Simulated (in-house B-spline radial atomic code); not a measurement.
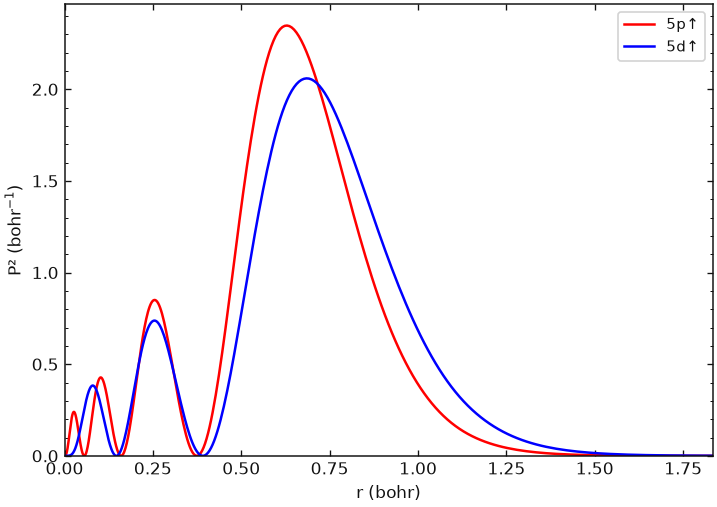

Cm²⁵⁺ (Z = 96, 71 electrons) in the configuration [Xe] 4f14 5d3 (high spin). Level of theory: scalar-relativistic (spin-free one-electron X2C) PBEsol, spin-polarised, spherical fractional occupations, Fermi nucleus, basis-set limit. Computed with an in-house B-spline radial code. Radial functions and radii carry no picture-change correction.

The plot shows the radial probability densities P² of 5d up and 5p up.

Describe it and give its main numbers.

Answer. 5p up: outer maximum at 0.629 bohr, ⟨r⟩ = 0.644 bohr, 3 nodes, eigenvalue −814.0 eV; 5d up: outer maximum at 0.685 bohr, ⟨r⟩ = 0.705 bohr, 2 nodes, eigenvalue −668.9 eV.

The calculation behind this took 0.35 s of wall time on one thread (processor not recorded).
